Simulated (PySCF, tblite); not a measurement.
# CH₃AlCl₂: bond homolysis, EPR parameters, part 4 of 4

tblite 0.8.0 and PySCF 2.14.0. Atoms count from 0.

## 25. Harmonic vibrations (AlCl2 radical): PBE0-D3(BJ)/def2-SVP

Job settings and geometry (Å):

```
{"job": {"xc": "PBE0", "basis": "def2-SVP", "d3": "d3bj", "grid": 2, "kind": "hessian"}, "charge": 0, "multiplicity": 2}
Al     0.785866     0.151846    -0.590296
Cl     2.074650    -1.400634    -1.208405
Cl     1.267212     2.127664    -1.148496
```

What it wrote:

```text
coarse grid: 4872 points
cycle   1  E = -1161.9795025727  dE =  1.319e-01  |g| = 2.501e-01  |ddm| = 1.361e+00
cycle   2  E = -1161.9624488368  dE =  1.705e-02  |g| = 3.145e-01  |ddm| = 8.289e-01
cycle   3  E = -1162.0264227518  dE = -6.397e-02  |g| = 1.655e-02  |ddm| = 4.365e-01
cycle   4  E = -1162.0266487916  dE = -2.260e-04  |g| = 6.786e-03  |ddm| = 3.414e-02
cycle   5  E = -1162.0266874610  dE = -3.867e-05  |g| = 1.271e-03  |ddm| = 1.459e-02
cycle   6  E = -1162.0266896021  dE = -2.141e-06  |g| = 2.483e-04  |ddm| = 3.915e-03
final grid: 35384 points
cycle   7  E = -1162.1492003779  dE = -4.877e-06  |g| = 1.278e-03  |ddm| = 5.253e-03
cycle   8  E = -1162.1492004789  dE = -1.010e-07  |g| = 1.168e-03  |ddm| = 3.108e-03
cycle   9  E = -1162.1492012237  dE = -7.449e-07  |g| = 1.413e-04  |ddm| = 1.602e-03
cycle  10  E = -1162.1492012372  dE = -1.347e-08  |g| = 1.535e-05  |ddm| = 2.003e-04
cycle  11  E = -1162.1492012375  dE = -2.844e-10  |g| = 4.356e-06  |ddm| = 3.553e-05
cycle  12  E = -1162.1492012375  dE = -2.933e-11  |g| = 1.462e-06  |ddm| = 1.126e-05
converged SCF energy = -1162.1492012375

mode    cm-1
  1     148.7
  2     468.6
  3     588.1
ZPE 7.210  H(298)-E 19.910  G(298)-E -66.308 kJ/mol  S 289.18 J/(mol K)
```

It took 15 s on 1 thread of Arm Neoverse V2, shared host; peak memory 0.78 GiB.

Zero-point energy 7.21 kJ/mol (xTB gave 6.80).

## 26. Single point (CH3 radical): M06-2X/def2-TZVP

Geometry: PBE0-D3(BJ)/def2-SVP.

Job settings and geometry (Å):

```
{"job": {"kind": "sp", "xc": "M06-2X", "basis": "def2-TZVP", "grid": 3}, "charge": 0, "multiplicity": 2}
C     -1.021716    -0.218078     0.697383
H     -0.510944     0.249522     1.539690
H     -0.932642    -1.292516     0.534144
H     -1.621507     0.388693     0.018377
```

What it wrote:

```text
coarse grid: 12600 points
cycle   1  E = -39.8187507523  dE = -1.899e-01  |g| = 8.077e-02  |ddm| = 8.031e-01
cycle   2  E = -39.8228164055  dE = -4.066e-03  |g| = 3.335e-02  |ddm| = 9.957e-02
cycle   3  E = -39.8234297690  dE = -6.134e-04  |g| = 1.704e-02  |ddm| = 3.094e-02
cycle   4  E = -39.8236158476  dE = -1.861e-04  |g| = 2.896e-03  |ddm| = 1.273e-02
cycle   5  E = -39.8236292153  dE = -1.337e-05  |g| = 6.114e-04  |ddm| = 5.563e-03
cycle   6  E = -39.8236297855  dE = -5.702e-07  |g| = 4.839e-05  |ddm| = 1.344e-03
final grid: 43544 points
cycle   7  E = -39.8237243436  dE = -5.114e-06  |g| = 6.418e-04  |ddm| = 1.929e-03
cycle   8  E = -39.8237245428  dE = -1.992e-07  |g| = 3.105e-04  |ddm| = 5.237e-04
cycle   9  E = -39.8237245906  dE = -4.778e-08  |g| = 1.141e-04  |ddm| = 2.367e-04
cycle  10  E = -39.8237245997  dE = -9.052e-09  |g| = 1.476e-05  |ddm| = 9.209e-05
converged SCF energy = -39.8237245997
```

Wall time 1.2 s (1 thread of Arm Neoverse V2, shared host).

## 27. Single point (AlCl2 radical): M06-2X/def2-TZVP

Geometry: PBE0-D3(BJ)/def2-SVP.

Job settings and geometry (Å):

```
{"job": {"kind": "sp", "xc": "M06-2X", "basis": "def2-TZVP", "grid": 3}, "charge": 0, "multiplicity": 2}
Al     0.785866     0.151846    -0.590296
Cl     2.074650    -1.400634    -1.208405
Cl     1.267212     2.127664    -1.148496
```

What it wrote:

```text
coarse grid: 18984 points
cycle   1  E = -1162.8765623790  dE =  1.486e-01  |g| = 2.415e-01  |ddm| = 1.204e+00
cycle   2  E = -1162.8872060501  dE = -1.064e-02  |g| = 2.477e-01  |ddm| = 6.047e-01
cycle   3  E = -1162.9199940863  dE = -3.279e-02  |g| = 1.863e-02  |ddm| = 2.286e-01
cycle   4  E = -1162.9203533932  dE = -3.593e-04  |g| = 6.121e-03  |ddm| = 4.484e-02
cycle   5  E = -1162.9204127125  dE = -5.932e-05  |g| = 2.755e-03  |ddm| = 2.204e-02
cycle   6  E = -1162.9204197529  dE = -7.040e-06  |g| = 6.496e-04  |ddm| = 5.212e-03
final grid: 56944 points
cycle   7  E = -1162.9215950888  dE = -8.554e-06  |g| = 2.835e-03  |ddm| = 9.769e-03
cycle   8  E = -1162.9215956682  dE = -5.794e-07  |g| = 2.278e-03  |ddm| = 3.648e-03
cycle   9  E = -1162.9215977877  dE = -2.120e-06  |g| = 2.467e-04  |ddm| = 2.047e-03
cycle  10  E = -1162.9215978261  dE = -3.839e-08  |g| = 4.405e-05  |ddm| = 2.381e-04
cycle  11  E = -1162.9215978296  dE = -3.514e-09  |g| = 1.703e-05  |ddm| = 1.358e-04
converged SCF energy = -1162.9215978296
```

Wall time 6.1 s (1 thread of Arm Neoverse V2, shared host).

## 28. Bond homolysis: M06-2X/def2-TZVP

This step combines the energies above: geometries from PBE0-D3(BJ)/def2-SVP, zero-point and thermal terms from PBE0-D3(BJ)/def2-SVP.

Job settings and geometry (Å):

```
{"job": {"kind": "bd", "cap": 8, "geom": {"xc": "PBE0", "basis": "def2-SVP", "d3": "d3bj", "grid": 1}, "hess": 1, "level": {"xc": "M06-2X", "basis": "def2-TZVP", "grid": 3}}, "charge": 0, "multiplicity": 1}
C     -0.791471    -0.179421     0.533905
Al     0.764849     0.156075    -0.558527
Cl     2.058335    -1.367708    -1.196348
Cl     1.281531     2.095775    -1.167297
H     -0.618499     0.199506     1.555324
H     -1.024098    -1.252323     0.605636
H     -1.673033     0.350961     0.140331
```

Output (the driver's rows laid out field by field):

```text
homolysis bond by bond, M06-2X/def2-TZVP // PBE0-D3(BJ)/def2-SVP

row 1
  atoms                   1 2
  elements                Al Cl
  length                  2.0981
  fragments               formula CH3AlCl, charge 0, multiplicity 2, smiles [CH3][Al][Cl], kept yes, pieces 1, point_group C1, largest_spin Al 0.792; formula Cl, charge 0, multiplicity 2, smiles [Cl], kept yes, pieces 1
  electronic              497.47
  zero_kelvin             490.62
  enthalpy                493.22
  free_energy             453.87

row 2
  atoms                   0 4
  elements                C H
  length                  1.1031
  fragments               formula CH2AlCl2, charge 0, multiplicity 2, smiles [CH2][Al]([Cl])[Cl], kept yes, pieces 1, point_group C2v, largest_spin C 0.976; formula H, charge 0, multiplicity 2, smiles [H], kept yes, pieces 1
  electronic              440.33
  zero_kelvin             407.32
  enthalpy                412.54
  free_energy             381.72

row 3
  atoms                   0 1
  elements                C Al
  length                  1.9308
  fragments               formula CH3, charge 0, multiplicity 2, smiles [CH3], kept yes, pieces 1, point_group D3h, largest_spin C 1.11; formula AlCl2, charge 0, multiplicity 2, smiles [Cl][Al][Cl], kept yes, pieces 1, point_group C2v, largest_spin Al 0.822
  electronic              354.76
  zero_kelvin             337.73
  enthalpy                341.74
  free_energy             299.57
```

Wall time 4.4 min (1 thread of Arm Neoverse V2, shared host).

Some single points behind these values are not shown above.

Dissociation energies (kJ/mol, gas phase, 298 K for the thermal columns):

| bond | fragments | electronic | enthalpy | free energy |
| --- | --- | --- | --- | --- |
| Al1–Cl2 | [CH3][Al][Cl] + [Cl] | 497.5 | 493.2 | 453.9 |
| C0–H4 | [CH2][Al]([Cl])[Cl] + [H] | 440.3 | 412.5 | 381.7 |
| C0–Al1 | [CH3] + [Cl][Al][Cl] | 354.8 | 341.7 | 299.6 |

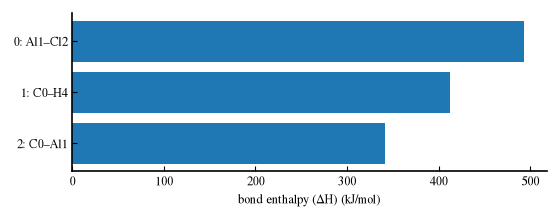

Dissociation energies, as enthalpies.

## 29. EPR parameters (AlCl₂ radical): UKS B3LYP, pcH-1 on Al Cl

Job settings and geometry (Å):

```
{"job": {"kind": "epr", "basis": "pcH-1"}, "charge": 0, "multiplicity": 2}
Al     0.785866     0.151846    -0.590296
Cl     2.074650    -1.400634    -1.208405
Cl     1.267212     2.127664    -1.148496
```

Level: UKS B3LYP, pcH-1 on Al Cl, non-relativistic, mean-field spin-orbit, GIAO.

What it wrote:

```text
UKS, coarse grid
  cycle   1  E = -1162.89952958  |g| = 3.02e-01
  cycle   2  E = -1162.85919300  |g| = 4.07e-01
  cycle   3  E = -1162.94958569  |g| = 3.51e-02
  cycle   4  E = -1162.94988308  |g| = 6.37e-03
  cycle   5  E = -1162.94990686  |g| = 3.00e-03
  cycle   6  E = -1162.94991381  |g| = 4.61e-04
UKS, final grid
  cycle   1  E = -1162.94986767  |g| = 3.17e-04
  cycle   2  E = -1162.94986769  |g| = 2.77e-04
  cycle   3  E = -1162.94986772  |g| = 4.29e-05
  cycle   4  E = -1162.94986772  |g| = 1.62e-05
internal stability: stable
E = -1162.94986772 Eh   <S^2> = 0.7514 (exact 0.7500)
g shifts (ppm)      1          2          3
  rmc          -169       -169       -169
  gc             33          2         45
  oz_so      -10849      -2727        498
  total      -10985      -2894        374
hyperfine (MHz)  atom isotope    a_iso     a_fc   dipolar eigenvalues
    0  27Al    1574.73    1575.89    -42.34    -36.08     78.42
    1  35Cl      42.17      41.66    -23.86    -21.59     45.45
    2  35Cl      42.24      41.73    -23.83    -21.56     45.39
```

It took 15 s on 1 thread of Arm Neoverse V2, shared host.

Principal g values 1.99133, 1.99943, 2.00269; g(iso) = 1.99782, against 2.00232 for a free electron.

Mean a(iso) over the nuclei that a row names, and the largest dipolar term of the row (other rows stand at the frozen geometry):

| nuclei | isotope | a(iso) (MHz) | a(iso) (G, at g = 2.0023) | largest dipolar term (MHz) |
| --- | --- | --- | --- | --- |
| Al0 | 27Al | 1574.7 | 561.9 | 78.4 |
| Cl1, Cl2 | 35Cl | 42.2 | 15.1 | 45.4 |

Mulliken spin populations:

| atom | value (e) |
| --- | --- |
| Al0 | 0.84 |
| Cl1 | 0.08 |
| Cl2 | 0.08 |

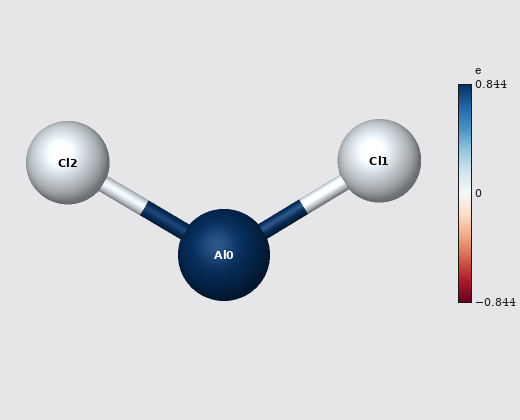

Mulliken spin populations, as colours on the atoms.

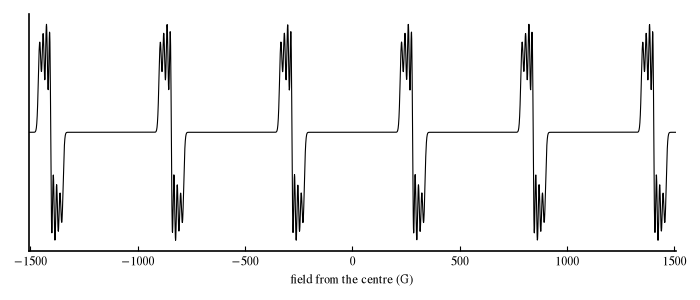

First-order isotropic spectrum (first derivative, main isotopes with spin only, couplings over 0.8 MHz, Gaussian width 7.2 G; couplings of the frozen geometry, rotation of groups not averaged beyond the rows shown).

## 30. Spectra of the species

Job settings and geometry (Å):

```
{"job": {"kind": "bd", "cap": 8, "geom": {"xc": "PBE0", "basis": "def2-SVP", "d3": "d3bj", "grid": 1}, "hess": 1, "level": {"xc": "M06-2X", "basis": "def2-TZVP", "grid": 3}, "spectra": true}, "charge": 0, "multiplicity": 1}
C     -0.791471    -0.179421     0.533905
Al     0.764849     0.156075    -0.558527
Cl     2.058335    -1.367708    -1.196348
Cl     1.281531     2.095775    -1.167297
H     -0.618499     0.199506     1.555324
H     -1.024098    -1.252323     0.605636
H     -1.673033     0.350961     0.140331
```

What it wrote:

```text
epr [Cl][Al][Cl] +0: UKS B3LYP, pcH-1 on Al Cl, non-relativistic, mean-field spin-orbit, GIAO
```

Run time: 15 s. Hardware: 1 thread of Arm Neoverse V2, shared host.

This step only lists the spectra that were run on the species above.

## 31. Outcome

This closing draws on all 4 parts.

| quantity | value |
| --- | --- |
| strongest single infrared mode (GFN2-xTB) | 654 cm⁻¹, 268 km/mol |
| zero-point energy (GFN2-xTB) | 23.5 kcal/mol |
| point group | C1 |
| rotational constants (main isotopes) | 3.90, 2.26, 1.44 GHz |
| surface potential, least and greatest | -0.55 V and 3.37 V |
| bond enthalpy (ΔH), Al1–Cl2 (M06-2X/def2-TZVP) | 493.2 kJ/mol |
| bond enthalpy (ΔH), C0–H4 (M06-2X/def2-TZVP) | 412.5 kJ/mol |
| bond enthalpy (ΔH), C0–Al1 (M06-2X/def2-TZVP) | 341.7 kJ/mol |

What this shows: All 15 modes are real, so the xTB geometry is a minimum. The strongest single mode, at 654 cm⁻¹, is carried by Al1, H5, H6, C0. Unscaled tight-binding wavenumbers are off by several per cent, some by more. Its intensities can rank the bands wrongly. Over 6 steps the energy fell by 0.108 eV; of the close pairs, Al1–Cl2 changed most, 2.035 to 2.098 Å (PBE0/def2-SVP). By nearest atom (M06-2X/def2-TZVP), the HOMO sits on C0 33 %; Cl2, Cl3 about 19 % each and the LUMO on Al1 60 %; Cl2, Cl3 about 11 % each. At M06-2X/def2-TZVP the bond enthalpy (ΔH) runs from 341.7 kJ/mol (C0–Al1) to 493.2 kJ/mol (Al1–Cl2).
